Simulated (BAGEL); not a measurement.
# HF/6-31G(d) (density fitting with qzvpp-jkfit, spherical functions) run of CH2BNS (BH2(NCS))

What is the vertical electron affinity of CH2BNS (BH2(NCS)) at HF/6-31G* (density fitting with qzvpp-jkfit, spherical functions)? 

The results are computed with BAGEL 1.2.2.

1 further run of the same task is left out (set aside as unsound or not needed).

## Step 1: Starting point

CH2BNS: 6 atoms, total charge 0, spin state singlet. SMILES: `[H]B([H])N=C=S`. The coordinates come from a GFN2-xTB relaxation.

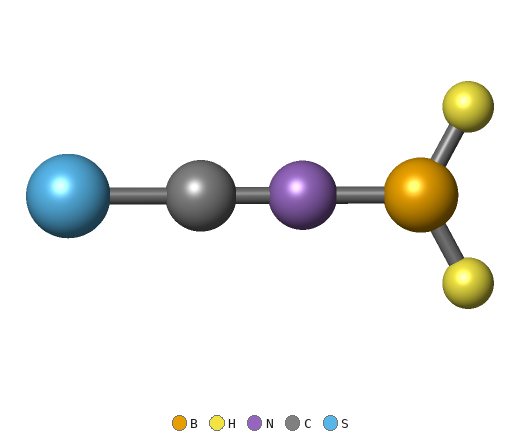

Viewed from a chosen angle; boron amber, hydrogen yellow, nitrogen purple, carbon grey, sulfur blue.

## Step 2: A single-point energy at HF/6-31G(d) (density fitting with qzvpp-jkfit, spherical functions)

Input file calc.json:

```json
{ "bagel": [

{
  "title": "molecule",
  "basis": "6-31gs.json",
  "df_basis": "qzvpp-jkfit",
  "angstrom": true,
  "geometry": [
    { "atom": "B", "xyz": [       0.581050,       1.005240,       0.001890 ] },
    { "atom": "H", "xyz": [       1.749080,       0.969150,       0.056740 ] },
    { "atom": "H", "xyz": [      -0.032790,       2.000720,      -0.034780 ] },
    { "atom": "N", "xyz": [      -0.109060,      -0.189310,      -0.025940 ] },
    { "atom": "C", "xyz": [      -0.703620,      -1.221890,      -0.013120 ] },
    { "atom": "S", "xyz": [      -1.484660,      -2.563910,       0.015210 ] }
  ]
},

{
  "title": "hf"
},

{
  "title": "print",
  "file": "orbitals.molden",
  "orbitals": true
}

]}
```

The basis set 6-31G* is read from a file made from the Basis Set Exchange's data (not shown).

Run with:

```
$ BAGEL_NUM_THREADS=1 BAGEL calc.json > calc.out
```

Log:

```text
* using 1 threads per process

  ===============================================================
  ===============================================================

  *** Geometry ***

  { "atom" : "B", "xyz" : [      1.098025,      1.899628,      0.003572 ] },
  { "atom" : "H", "xyz" : [      3.305282,      1.831428,      0.107223 ] },
  { "atom" : "H", "xyz" : [     -0.061964,      3.780813,     -0.065725 ] },
  { "atom" : "N", "xyz" : [     -0.206094,     -0.357744,     -0.049019 ] },
  { "atom" : "C", "xyz" : [     -1.329649,     -2.309037,     -0.024793 ] },
  { "atom" : "S", "xyz" : [     -2.805601,     -4.845088,      0.028743 ] },

  Number of auxiliary basis functions:      391

  Since a DF basis is specified, we compute 2- and 3-index integrals:
    o Being stored without compression. Storage requirement is 0.013 GB

  Number of basis functions:       64
  Number of electrons      :       36

    * METHOD: MOLECULE                             0.12

  *** RHF ***

  === Nuclear Repulsion ===
   116.4460715352

      * DIIS with orbital gradients will be used.

  === RHF iteration (6-31gs.json) ===
      0       -515.54609381          0.02116314           0.03
      1       -515.60937570          0.01781277           0.03
      2       -515.68652822          0.00194499           0.03
      3       -515.68835032          0.00037390           0.03
      4       -515.68842627          0.00014322           0.03
      5       -515.68844977          0.00006340           0.03
      6       -515.68845451          0.00003258           0.03
      7       -515.68845574          0.00001454           0.03
      8       -515.68845603          0.00000684           0.03
      9       -515.68845609          0.00000335           0.03
     10       -515.68845610          0.00000062           0.03
     11       -515.68845610          0.00000024           0.03
     12       -515.68845610          0.00000010           0.03
     13       -515.68845610          0.00000005           0.03
     14       -515.68845610          0.00000002           0.03
     15       -515.68845610          0.00000001           0.03
    * SCF iteration converged.

    * Permanent dipole moment:
           (   -0.294079,    -0.504917,    -0.001170) a.u.

    * METHOD: HF                                   0.55

    * METHOD: PRINT                                0.01

  ===============================================================
```

Run time: 0.84 s. Hardware: 1 thread of Arm Neoverse V2, shared host; peak memory 0.083 GiB.

## Step 3: The doublet anion

Input file input.json:

```json
{ "bagel" : [

{
  "title" : "molecule",
  "basis" : "6-31gs.json",
  "df_basis" : "qzvpp-jkfit",
  "angstrom" : true,
  "geometry" : [
    { "atom" : "B", "xyz" : [       0.581050,       1.005240,       0.001890 ] },
    { "atom" : "H", "xyz" : [       1.749080,       0.969150,       0.056740 ] },
    { "atom" : "H", "xyz" : [      -0.032790,       2.000720,      -0.034780 ] },
    { "atom" : "N", "xyz" : [      -0.109060,      -0.189310,      -0.025940 ] },
    { "atom" : "C", "xyz" : [      -0.703620,      -1.221890,      -0.013120 ] },
    { "atom" : "S", "xyz" : [      -1.484660,      -2.563910,       0.015210 ] }
  ]
},

{
  "title" : "uhf",
  "charge" : -1,
  "nopen" : 1
},

{
  "title" : "print",
  "file" : "orbitals.molden",
  "orbitals" : true
}

]}
```

The basis set 6-31G* is read from a file made from the Basis Set Exchange's data (not shown).

Run with:

```
$ BAGEL_NUM_THREADS=1 BAGEL input.json > input.out
```

Log:

```text
* using 1 threads per process

  ===============================================================
  ===============================================================

  *** Geometry ***

  { "atom" : "B", "xyz" : [      1.098025,      1.899628,      0.003572 ] },
  { "atom" : "H", "xyz" : [      3.305282,      1.831428,      0.107223 ] },
  { "atom" : "H", "xyz" : [     -0.061964,      3.780813,     -0.065725 ] },
  { "atom" : "N", "xyz" : [     -0.206094,     -0.357744,     -0.049019 ] },
  { "atom" : "C", "xyz" : [     -1.329649,     -2.309037,     -0.024793 ] },
  { "atom" : "S", "xyz" : [     -2.805601,     -4.845088,      0.028743 ] },

  Number of auxiliary basis functions:      391

  Since a DF basis is specified, we compute 2- and 3-index integrals:
    o Being stored without compression. Storage requirement is 0.013 GB

  Number of basis functions:       64
  Number of electrons      :       36

    * METHOD: MOLECULE                             0.12

  *** Open-shell HF ***

  === Nuclear Repulsion ===
   116.4460715352

      * DIIS with orbital gradients will be used.

  === UHF iteration (6-31gs.json) ===
      0       -515.46236198          0.04714580           0.06
      1       -515.55520334          0.04197793           0.06
      2       -515.59112871          0.03373697           0.06
      3       -515.67079618          0.00198639           0.06
      4       -515.67246216          0.00065113           0.06
      5       -515.67298598          0.00031771           0.06
      6       -515.67341564          0.00019307           0.06
      7       -515.67377128          0.00011690           0.06
      8       -515.67392472          0.00006713           0.06
      9       -515.67400945          0.00002889           0.06
     10       -515.67403137          0.00001902           0.06
     11       -515.67404981          0.00001220           0.06
     12       -515.67405023          0.00000859           0.06
     13       -515.67405463          0.00000731           0.06
     14       -515.67405599          0.00000446           0.06
     15       -515.67405638          0.00000242           0.06
     16       -515.67405658          0.00000162           0.06
     17       -515.67405665          0.00000023           0.06
     18       -515.67405665          0.00000015           0.06
     19       -515.67405665          0.00000007           0.06
     20       -515.67405665          0.00000005           0.06
     21       -515.67405665          0.00000001           0.06
     22       -515.67405665          0.00000001           0.06
    * SCF iteration converged.

    * S^2 (UHF) is 0.8584

    * Permanent dipole moment:
           (    0.492383,     0.856070,     0.012419) a.u.

    * METHOD: UHF                                  1.42

    * METHOD: PRINT                                0.01

  ===============================================================
```

It took 1.7 s on 1 thread of Arm Neoverse V2, shared host; peak memory 0.083 GiB.

## Step 4: Outcome

Level: HF/6-31G* (density fitting with qzvpp-jkfit, spherical functions).

```
                                         quantity          value
                     singlet CH2BNS: total energy  -515.68846 Eh
                    singlet CH2BNS: dipole moment         1.49 D
                      singlet CH2BNS: HOMO energy       -9.95 eV
                      singlet CH2BNS: LUMO energy        1.41 eV
                    singlet CH2BNS: HOMO–LUMO gap       11.36 eV
                      doublet anion: total energy  -515.67406 Eh
                              doublet anion: ⟨S²⟩          0.858
vertical electron affinity (to the doublet anion)      -0.392 eV
```

The anion lies 0.39 eV (9.0 kcal/mol) above the neutral: the electron isn't bound at this level, and such a value depends on the basis. Without diffuse functions anions come out too high. Hartree–Fock misses the correlation that binds many anions. ⟨S²⟩ (doublet anion) is 0.86 where a pure doublet has 0.75: the reference is spin-contaminated.
